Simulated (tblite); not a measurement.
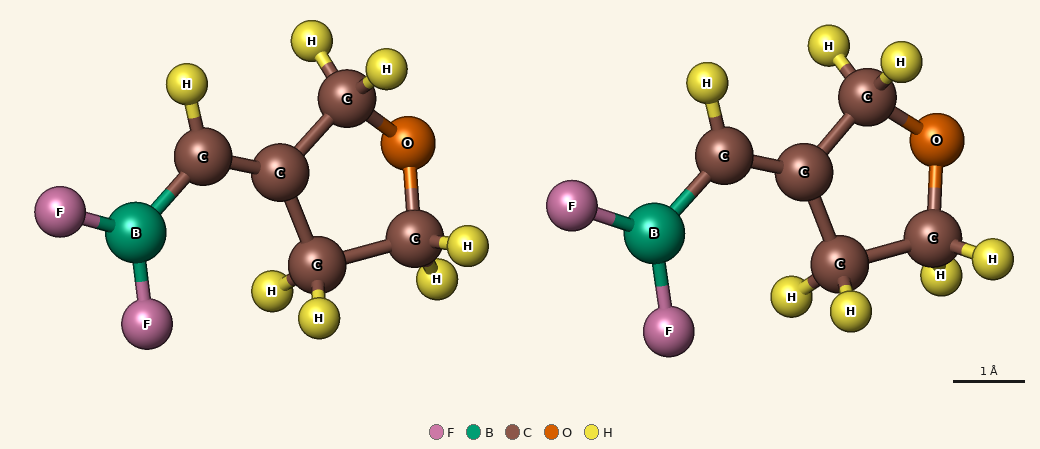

Two geometries of C5H7BF2O, drawn at one scale. One is the start of a relaxation, the other its converged end. The picture is a ball-and-stick view, seen at a tilt.

Level of theory: tblite 0.8.0, GFN2-xTB geometry optimisation, gas phase. 

### Which of the two is the end point?

The left one is the relaxed one. The largest move after the best rigid fit is that of an H atom, 0.27 Å. By element the largest moves are H 0.27 Å, O 0.20 Å, F 0.18 Å, C 0.08 Å, B 0.06 Å. Some distances before and after: B–F 1.459 → 1.322 Å, B–F 1.437 → 1.325 Å, B–C 1.570 → 1.537 Å, C–C 1.469 → 1.498 Å. Among the angles between lasting bonds that change: F–B–F 118.8° → 113.5°, C–C–O 109.9° → 105.7°, C–C–H 110.2° → 114.0°. After 70 geometry steps the energy has fallen by 0.694 eV. Cost: 0.67 s on 1 thread of Arm Neoverse N1 (shared host).
